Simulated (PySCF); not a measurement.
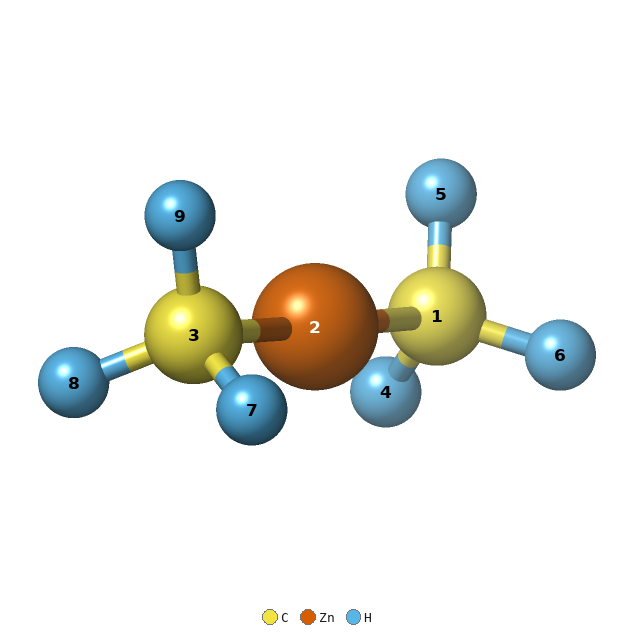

The atoms are numbered. The geometry was computed by an optimisation with PBE0-D3(BJ)/def2-SVP. No frequency run is at hand to confirm it as a minimum.

What are the angles Zn2–C1–H6, C1–Zn2–C3, Zn2–C1–H4, Zn2–C1–H5?

```csv
angle,degrees
Zn2–C1–H6,111.6
C1–Zn2–C3,179.3
Zn2–C1–H4,111.8
Zn2–C1–H5,111.1
```

Timing: the PBE0-D3(BJ)/def2-SVP geometry optimisation behind this (9 atoms in its input) took 12 s of wall time on one thread of Arm Neoverse V1, with a peak memory of 0.35 GiB. The host was shared, so the time is rough.
